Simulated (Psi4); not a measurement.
**UMP2/cc-pCVDZ (density fitting, density fitting for correlation, sweep point 2) run of NO2 (nitrogen dioxide)**

Aim: the energy change on altering one bond length of NO2 (nitrogen dioxide) at UMP2/cc-pCVDZ (density fitting, density fitting for correlation, sweep point 2), from 2 runs. 

Program for the calculation: Psi4 1.11.

## Step 1: Starting point

NO2: 3 atoms, total charge 0, spin state doublet. SMILES: `[O]N=O`. Geometry: relaxed at GFN2-xTB.

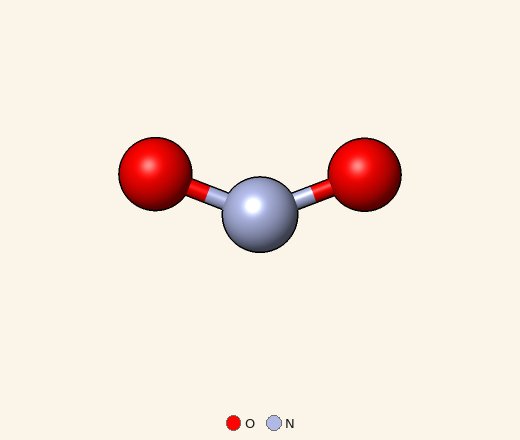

The structure, seen from a chosen angle (oxygen red, nitrogen light blue).

## Step 2: The energy at UMP2/cc-pCVDZ (density fitting, density fitting for correlation, sweep point 2)

Contents of job.dat:

```
memory 1600 MB

molecule molecule1 {
  0 2
  O      0.38113886    -2.06433682    -0.00918407
  N     -0.46842531    -0.01585480    -0.25739960
  O      0.08726755     2.08019162     0.26658366
  units bohr
  symmetry c1
}

set basis cc-pCVDZ
set reference uhf
set puream true
set scf_type df
set num_frozen_docc 0
set maxiter 150

result = energy('mp2')
print_variables()
```

On the command line:

```
psi4 -i job.dat -o job.out -n 1
```

job.out:

```text
Psi4 1.11 release

   => Loading Basis Set <=

    Name: CC-PCVDZ
    Role: ORBITAL
    Keyword: BASIS

         ---------------------------------------------------------
                                   SCF
                              UHF Reference
                        1 Threads,   1525 MiB Core
         ---------------------------------------------------------

  ==> Geometry <==

    Molecular point group: c1
    Full point group: Cs

    Geometry (in Bohr), charge = 0, multiplicity = 2:

       Center              X                  Y                   Z               Mass
    ------------   -----------------  -----------------  -----------------  -----------------
         O            0.306988806205    -2.073815896082    -0.000000000000    15.994914619570
         N           -0.557626934969    -0.016611862775     0.000000000000    14.003074004430
         O            0.181197059300     2.088359089923    -0.000000000000    15.994914619570

  Running in c1 symmetry.

  Rotational constants: A =      9.60770  B =      0.43412  C =      0.41535 [cm^-1]
  Rotational constants: A = 288031.50710  B =  13014.45014  C =  12451.82537 [MHz]
  Nuclear repulsion =   65.567001279351032

  Charge       = 0
  Multiplicity = 2
  Electrons    = 23
  Nalpha       = 12
  Nbeta        = 11

  ==> Algorithm <==

  SCF Algorithm Type is DF.
  DIIS enabled.
  MOM disabled.
  Fractional occupation disabled.
  Guess Type is SAD.
  Energy threshold   = 1.00e-08
  Density threshold  = 1.00e-08
  Integral threshold = 1.00e-12

  ==> Primary Basis <==

  Basis Set: CC-PCVDZ
    Blend: CC-PCVDZ
    Number of shells: 24
    Number of basis functions: 54
    Number of Cartesian functions: 57
    Spherical Harmonics?: true
    Max angular momentum: 2

   => Loading Basis Set <=

    Name: (CC-PCVDZ AUX)
    Role: JKFIT
    Keyword: DF_BASIS_SCF

  ==> Integral Setup <==

  DFHelper Memory: AOs need 0.006 GiB; user supplied 1.118 GiB.
  SCF_SUBTYPE=INCORE selected. In-core MEM_DF algorithm will be used.
  Using in-core AOs.

  ==> MemDFJK: Density-Fitted J/K Matrices <==

    J tasked:                   Yes
    K tasked:                   Yes
    wK tasked:                   No
    Memory [MiB]:              1144
    Algorithm:                 Core
    Schwarz Cutoff:           1E-12
    Mask sparsity (%):       2.4691
    Fitting Condition:        1E-10

   => Auxiliary Basis Set <=

  Basis Set: (CC-PCVDZ AUX)
    Blend: DEF2-UNIVERSAL-JKFIT
    Number of shells: 75
    Number of basis functions: 231
    Number of Cartesian functions: 279
    Spherical Harmonics?: true
    Max angular momentum: 4

  Minimum eigenvalue in the overlap matrix is 1.0299983204E-02.
  Reciprocal condition number of the overlap matrix is 3.0283370084E-03.
    Using symmetric orthogonalization.

  ==> Pre-Iterations <==

  SCF Guess: Superposition of Atomic Densities via on-the-fly atomic UHF (no occupation information).

   -------------------------
    Irrep   Nso     Nmo
   -------------------------
     A         54      54
   -------------------------
    Total      54      54
   -------------------------

  ==> Iterations <==

                           Total Energy        Delta E     RMS |[F,P]|

   @DF-UHF iter SAD:  -203.50592335039644   -2.03506e+02   0.00000e+00
   @DF-UHF iter   1:  -203.94892264537287   -4.42999e-01   9.82912e-03 ADIIS/DIIS
   @DF-UHF iter   2:  -203.99563792237078   -4.67153e-02   7.48929e-03 ADIIS/DIIS
   @DF-UHF iter   3:  -204.04978905313968   -5.41511e-02   9.37872e-04 ADIIS/DIIS
   @DF-UHF iter   4:  -204.05122713854129   -1.43809e-03   2.59496e-04 ADIIS/DIIS
   @DF-UHF iter   5:  -204.05141386093379   -1.86722e-04   8.35679e-05 DIIS
   @DF-UHF iter   6:  -204.05143664334724   -2.27824e-05   3.03518e-05 DIIS
   @DF-UHF iter   7:  -204.05144084641680   -4.20307e-06   1.64049e-05 DIIS
   @DF-UHF iter   8:  -204.05144240139748   -1.55498e-06   1.11986e-05 DIIS
   @DF-UHF iter   9:  -204.05144299125203   -5.89855e-07   6.26649e-06 DIIS
   @DF-UHF iter  10:  -204.05144334611055   -3.54859e-07   2.54689e-06 DIIS
   @DF-UHF iter  11:  -204.05144341531320   -6.92027e-08   8.24131e-07 DIIS
   @DF-UHF iter  12:  -204.05144342127647   -5.96327e-09   2.08745e-07 DIIS
   @DF-UHF iter  13:  -204.05144342154077   -2.64293e-10   8.02430e-08 DIIS
   @DF-UHF iter  14:  -204.05144342158769   -4.69242e-11   5.90370e-08 DIIS
   @DF-UHF iter  15:  -204.05144342161270   -2.50111e-11   4.82977e-08 DIIS
   @DF-UHF iter  16:  -204.05144342164093   -2.82228e-11   4.43119e-08 DIIS
   @DF-UHF iter  17:  -204.05144342167327   -3.23439e-11   4.24909e-08 DIIS
   @DF-UHF iter  18:  -204.05144342172341   -5.01359e-11   4.02025e-08 DIIS
   @DF-UHF iter  19:  -204.05144342187498   -1.51573e-10   3.34128e-08 DIIS
   @DF-UHF iter  20:  -204.05144342201581   -1.40830e-10   2.75385e-08 DIIS
   @DF-UHF iter  21:  -204.05144342208902   -7.32143e-11   1.87609e-08 DIIS
   @DF-UHF iter  22:  -204.05144342211827   -2.92459e-11   1.41279e-08 DIIS
   @DF-UHF iter  23:  -204.05144342212952   -1.12550e-11   9.28552e-09 DIIS
  Energy and wave function converged.

  ==> Post-Iterations <==

   @Spin Contamination Metric:   1.691899228E-02
   @S^2 Expected:                7.500000000E-01
   @S^2 Observed:                7.669189923E-01
   @S   Expected:                5.000000000E-01
   @S   Observed:                5.000000000E-01

    Orbital Energies [Eh]
    ---------------------

    Alpha Occupied:

       1A    -20.683550     2A    -20.683415     3A    -15.871155
       4A     -1.690237     5A     -1.512852     6A     -0.963406
       7A     -0.839018     8A     -0.804025     9A     -0.770081
      10A     -0.596135    11A     -0.525456    12A     -0.484068

    Alpha Virtual:

      13A      0.090914    14A      0.444732    15A      0.588477
      16A      0.828965    17A      0.873340    18A      0.887385
      19A      0.899386    20A      1.062325    21A      1.145080
      22A      1.179159    23A      1.183153    24A      1.237417
      25A      1.252757    26A      1.776725    27A      1.816962
      28A      1.833042    29A      1.952435    30A      1.996844
      31A      2.305210    32A      2.609038    33A      2.850108
      34A      2.857118    35A      2.901261    36A      2.985065
      37A      3.256793    38A      3.515381    39A      3.611934
      40A      3.695763    41A      3.826921    42A      4.014349
      43A     26.196618    44A     30.248413    45A     30.392876
      46A     31.054406    47A     34.426850    48A     34.513358
      49A     39.140407    50A     39.160342    51A     39.167347
      52A     39.176309    53A     39.675037    54A     39.829414

    Beta Occupied:

       1A    -20.669371     2A    -20.669197     3A    -15.847393
       4A     -1.646949     5A     -1.472266     6A     -0.878452
       7A     -0.755449     8A     -0.751042     9A     -0.718240
      10A     -0.522736    11A     -0.495597

    Beta Virtual:

      12A      0.066938    13A      0.123185    14A      0.464364
      15A      0.626662    16A      0.887691    17A      0.906288
      18A      0.909494    19A      0.915400    20A      1.072903
      21A      1.187181    22A      1.196936    23A      1.230157
      24A      1.258913    25A      1.265821    26A      1.821790
      27A      1.840147    28A      1.866708    29A      1.981656
      30A      2.016180    31A      2.332183    32A      2.645027
      33A      2.870951    34A      2.876828    35A      2.938532
      36A      3.018307    37A      3.261129    38A      3.559705
      39A      3.637350    40A      3.711046    41A      3.845670
      42A      4.044069    43A     26.217654    44A     30.254134
      45A     30.421237    46A     31.056865    47A     34.436466
      48A     34.522792    49A     39.153496    50A     39.161252
      51A     39.168287    52A     39.197458    53A     39.677091
      54A     39.839203

    Final Occupation by Irrep:
              A
    DOCC [    11 ]
    SOCC [     1 ]
    NA   [    12 ]
    NB   [    11 ]

  @DF-UHF Final Energy:  -204.05144342212952

   => Energetics <=

    Nuclear Repulsion Energy =             65.5670012793510324
    One-Electron Energy =                -409.3867965374314508
    Two-Electron Energy =                 139.7683518359509094
    Total Energy =                       -204.0514434221295232

  UHF NO Occupations:
  HONO-2 :   10  A 1.9974404
  HONO-1 :   11  A 1.9952565
  HONO-0 :   12  A 1.0000000
  LUNO+0 :   13  A 0.0047435
  LUNO+1 :   14  A 0.0025596
  LUNO+2 :   15  A 0.0006642
  LUNO+3 :   16  A 0.0002872

Computation Completed

Properties will be evaluated at   0.000000,   0.000000,   0.000000 [a0]

Properties computed using the SCF density matrix

 Multipole Moments:

 ------------------------------------------------------------------------------------
     Multipole            Electronic (a.u.)      Nuclear  (a.u.)        Total (a.u.)
 ------------------------------------------------------------------------------------

 L = 1.  Multiply by 2.5417464519 to convert [e a0] to [Debye]
 Dipole X            :         -0.2577947            0.0020984           -0.2556963
 Dipole Y            :         -0.0068750            0.0000625           -0.0068125
 Dipole Z            :          0.0000000           -0.0000000            0.0000000
 Magnitude           :                                                    0.2557871

 ------------------------------------------------------------------------------------

	total time  =          0 seconds =       0.00 minutes

  //>>>>>>>>>>>>>>>>>>>>>>>>>>>>>>>>>>>//
  //               DFMP2               //
  //<<<<<<<<<<<<<<<<<<<<<<<<<<<<<<<<<<<//

   => Loading Basis Set <=

    Name: (CC-PCVDZ AUX)
    Role: RIFIT
    Keyword: DF_BASIS_MP2

	 --------------------------------------------------------
	                          DF-MP2
	      2nd-Order Density-Fitted Moller-Plesset Theory
	              UMP2 Wavefunction,   1 Threads

	 --------------------------------------------------------

	 --------------------------------------------------------
	                 NBF =    54, NAUX =   423
	 --------------------------------------------------------
	   CLASS    FOCC     OCC    AOCC    AVIR     VIR    FVIR
	   ALPHA       0      12      12      42      42       0
	    BETA       0      11      11      43      43       0
	 --------------------------------------------------------

	-----------------------------------------------------------
	 ==================> DF-MP2 Energies <====================
	-----------------------------------------------------------
	 Reference Energy          =    -204.0514434221295232 [Eh]
	 Singles Energy            =      -0.0000000000000000 [Eh]
	 Same-Spin Energy          =      -0.1648750344996283 [Eh]
	 Opposite-Spin Energy      =      -0.4875653060661262 [Eh]
	 Correlation Energy        =      -0.6524403405657546 [Eh]
	 Total Energy              =    -204.7038837626952841 [Eh]
	-----------------------------------------------------------
	 ================> DF-SCS-MP2 Energies <==================
	-----------------------------------------------------------
	 SCS Same-Spin Scale       =       0.3333333333333333 [-]
	 SCS Opposite-Spin Scale   =       1.2000000000000000 [-]
	 SCS Same-Spin Energy      =      -0.0549583448332094 [Eh]
	 SCS Opposite-Spin Energy  =      -0.5850783672793515 [Eh]
	 SCS Correlation Energy    =      -0.6400367121125610 [Eh]
	 SCS Total Energy          =    -204.6914801342420844 [Eh]
	-----------------------------------------------------------

	total time  =          0 seconds =       0.00 minutes

  Variable Map:
  ----------------------------------------------------------------------------
  "CURRENT CORRELATION ENERGY"           =>      -0.652440340566
  "CURRENT ENERGY"                       =>    -204.703883762695
  "CURRENT REFERENCE ENERGY"             =>    -204.051443422130
  "CUSTOM SCS-MP2 CORRELATION ENERGY"    =>      -0.640036712113
  "CUSTOM SCS-MP2 TOTAL ENERGY"          =>    -204.691480134242
  "DD SOLVATION ENERGY"                  =>       0.000000000000
  "HF KINETIC ENERGY"                    =>     203.967980636716
  "HF POTENTIAL ENERGY"                  =>    -408.019424058846
  "HF TOTAL ENERGY"                      =>    -204.051443422130
  "HF VIRIAL RATIO"                      =>       2.000409195527
  "MP2 CORRELATION ENERGY"               =>      -0.652440340566
  "MP2 DOUBLES ENERGY"                   =>      -0.652440340566
  "MP2 OPPOSITE-SPIN CORRELATION ENERGY" =>      -0.487565306066
  "MP2 SAME-SPIN CORRELATION ENERGY"     =>      -0.164875034500
  "MP2 SINGLES ENERGY"                   =>      -0.000000000000
  "MP2 TOTAL ENERGY"                     =>    -204.703883762695
  "NUCLEAR REPULSION ENERGY"             =>      65.567001279351
  "ONE-ELECTRON ENERGY"                  =>    -409.386796537431
  "PCM POLARIZATION ENERGY"              =>       0.000000000000
  "PE ENERGY"                            =>       0.000000000000
  "SCF ITERATION ENERGY"                 =>    -204.051443422130
  "SCF ITERATIONS"                       =>      23.000000000000
  "SCF TOTAL ENERGY"                     =>    -204.051443422130
  "SCS-MP2 CORRELATION ENERGY"           =>      -0.640036712113
  "SCS-MP2 TOTAL ENERGY"                 =>    -204.691480134242
  "TWO-ELECTRON ENERGY"                  =>     139.768351835951

  Array Variable Map:
  ----------------------------------------------------------------------------
  "CURRENT DIPOLE"                       =>      -0.255696318508 ... 0.000000000000 1 by 3
  "SCF DIPOLE"                           =>      -0.255696318508 ... 0.000000000000 1 by 3
  "SCF TOTAL ENERGIES"                   =>    -203.505923350396 ... -204.051443422130 1 by 24

    Psi4 run time: 0:00:00.52
```

It took 1 s on 1 thread of AMD EPYC 9R45 (Zen 5), shared host; peak memory 0.21 GiB.

(Part 1 of 2 ends here.)
